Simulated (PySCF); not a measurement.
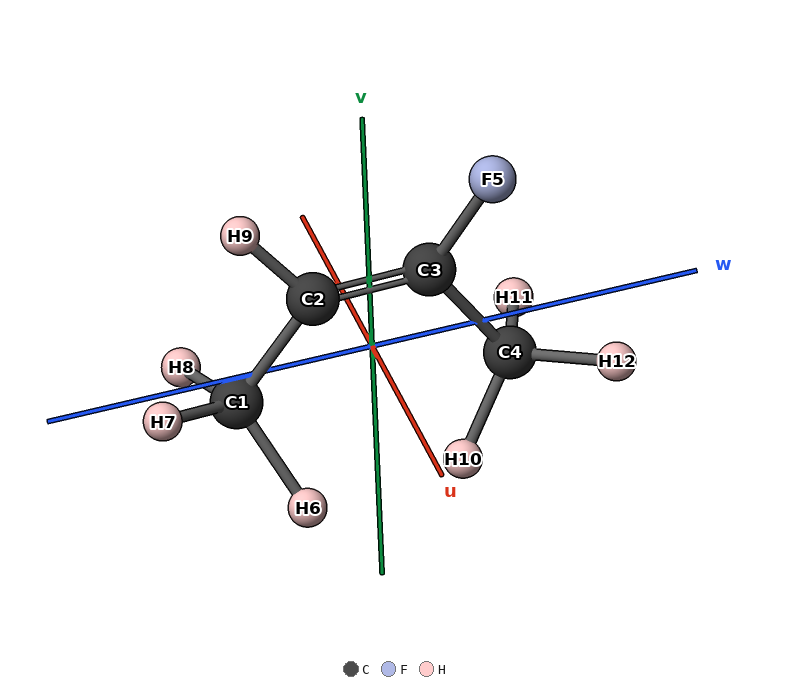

The lines u, v and w are the principal axes of the static dipole polarisability. Geometry: a distorted geometry made from a computed GFN2-xTB structure, not a minimum. Computed with CAM-B3LYP/def2-SVPD (PySCF 2.14.0).

Along which axis is the molecule most polarisable, and along which least?

Most along w (nearly parallel to the C2–C3 bond), least along u.

Give the three principal values.

u 47.7, v 54.9, w 73.6 bohr³; mean 58.8, anisotropy 23.2 bohr³.

The TDDFT CAM-B3LYP/def2-SVPD run behind this (12 atoms in its input) needed 25 s on one thread (processor not recorded).
